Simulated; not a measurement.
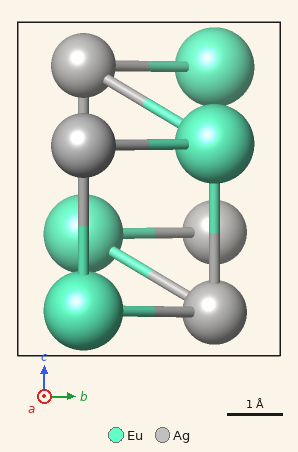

Solid EuAg (a generated structure, set up in Pnma), before the relaxation. The picture is a ball-and-stick view of the cell of the calculation, seen along the a axis.

These are results of an electronic-structure code, DFT PBE, scalar-relativistic, plane waves, PAW, not measurements.

Input file:
```yaml
crystal:
  lattice:
    - [7.8596518013, 0.0, 0.0]
    - [0.0, 4.8380157522, 0.0]
    - [0.0, 0.0, 6.155790341]
  atoms:
    - { symbol: Eu, position: [0.8204949349, 0.25, 0.1351768934], spin: 7.53 }
    - { symbol: Eu, position: [0.3204949349, 0.25, 0.3648231066], spin: 7.53 }
    - { symbol: Eu, position: [0.1795050651, 0.75, 0.8648231066], spin: 7.53 }
    - { symbol: Eu, position: [0.6795050651, 0.75, 0.6351768934], spin: 7.53 }
    - { symbol: Ag, position: [-0.0370918217, 0.25, 0.630043525] }
    - { symbol: Ag, position: [0.4629081783, 0.25, 0.869956475] }
    - { symbol: Ag, position: [1.0370918217, 0.75, 0.369956475] }
    - { symbol: Ag, position: [0.5370918217, 0.75, 0.130043525] }
basis:
  ecutwfc: 420
kpoints:
  mp_grid: { grid: [4, 6, 6] }
hamiltonian:
  xc: pbe
scf:
  occupations: { method: gaussian, width: 0.05 }
  lower_state_search: "off"
output:
  forces: true
  stress: true
  eigenvalues: true
  populations: true
  hubbard: { sites: [{ species: Eu, l: f }] }
magnetization:
  spin_polarized: true
relax:
  adjacent_minimum: "off"
  f_tol: 0.005
  max_steps: 80
  cell: { stress_tol: 0.05 }
```

Command:
```bash
dft run input.yaml --threads 8 --pin off --max-ram 14336MiB --backend cpu --events-out ev --progress --plain --runs-dir out
```

> Where does the relaxation end?

After 2 accepted moves (3 points after the start) the energy has fallen by 0.2 meV per atom. Largest force component: 0.0058 eV/Å at the start, 0.0014 eV/Å at the end. Pressure: −0.09 GPa at the start and 0.01 GPa at the end. At 1 point the geometry stayed and the basis and grid were re-selected for the new cell (energy shift of less than 0.05 meV per atom at most each time). The largest moves relative to the cell, 0.004 Å, are those of Eu1, Eu2, Eu3 and Eu4. Eu1 goes along [1 0 −2]. Largest moves by element: Eu 0.004 Å, Ag 0.002 Å. Cell: a 7.860 → 7.862 Å (0.0 %), b 4.838 → 4.806 Å (−0.7 %), c 6.156 → 6.179 Å (+0.4 %). Volume −0.3 %. Among the contacts that change: Eu1–Ag5 3.245 → 3.259 Å, Eu1–Ag7 3.292 → 3.284 Å, Ag5–Ag7 2.959 → 2.951 Å, Eu1–Ag5 (another image) 3.305 → 3.310 Å. The space group stays Pnma (No. 62).

Final geometry:

```
Eu Ag
1.0
     7.86201    0.00000    0.00000
     0.00000    4.80591    0.00000
     0.00000    0.00000    6.17903
Eu Ag
4 4
Cartesian
  6.4530 1.2015 0.8320
  2.5220 1.2015 2.2576
  1.4090 3.6044 5.3471
  5.3400 3.6044 3.9215
  7.5687 1.2015 3.8944
  3.6377 1.2015 5.3741
  0.2933 3.6044 2.2846
  4.2243 3.6044 0.8049
```

Limits of the set-up: 4f states are treated without a Hubbard U.

The PBE cell relaxation behind this (8 atoms in its input) needed 2.2 min of wall time on 8 threads of Arm Neoverse V2, with a peak memory of 2.2 GiB. The host was shared, and the program was a development build.
